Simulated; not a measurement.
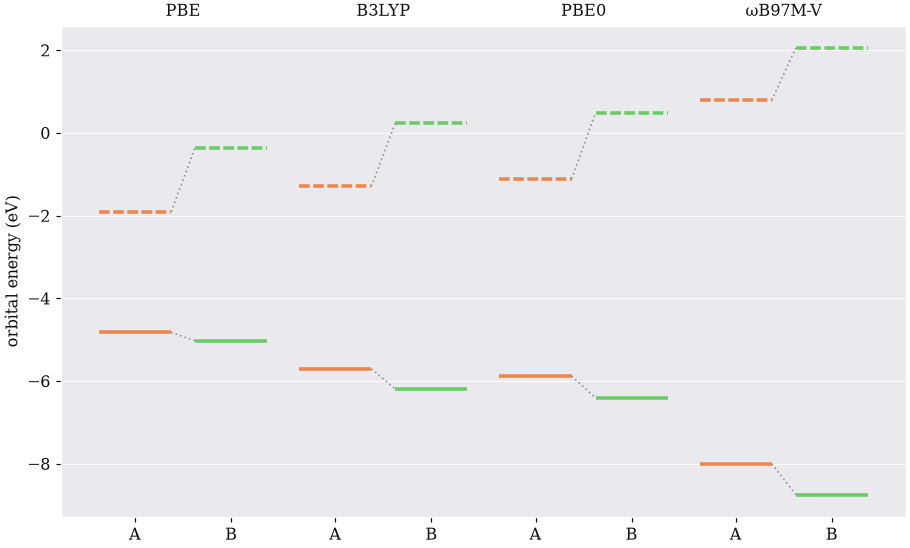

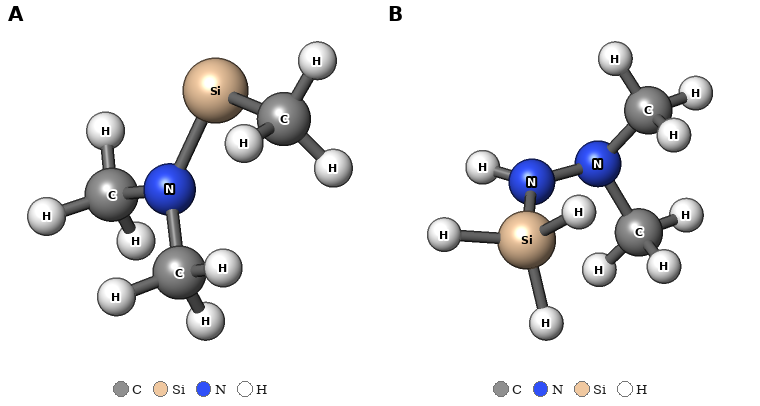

One change: A, C₃H₉NSi (SMILES C[Si]N(C)C), becomes B, C₂H₁₀N₂Si (SMILES CN(C)N[SiH3]). CH₃Si (bound through Si) on N is replaced by SiNH₄ (bound through N). HOMO (solid) and LUMO (dashed) computed in def2-TZVPP at PBE0-D4/def2-TZVP geometries, both minima by their frequencies, gas phase. Empty levels above zero depend strongly on the basis.

Question: What does the change do to HOMO and LUMO?

Answer: PBE: the HOMO falls by 0.21 eV, the LUMO rises by 1.56 eV, and the separation goes from 2.91 to 4.68 eV. B3LYP: the HOMO falls by 0.49 eV, the LUMO rises by 1.54 eV, and the separation goes from 4.41 to 6.44 eV. PBE0: the HOMO falls by 0.53 eV, the LUMO rises by 1.60 eV, and the separation goes from 4.77 to 6.89 eV. ωB97M-V: the HOMO falls by 0.75 eV, the LUMO rises by 1.26 eV, and the separation goes from 8.79 to 10.80 eV.

Question: Do the functionals agree on the effect?

Answer: They agree on the direction for both levels; the HOMO shift lies between −0.75 and −0.21 eV and the LUMO shift between 1.26 and 1.60 eV, while the separations themselves differ by up to 6.1 eV between functionals.

Known limits of this run: one conformer of each flexible molecule.
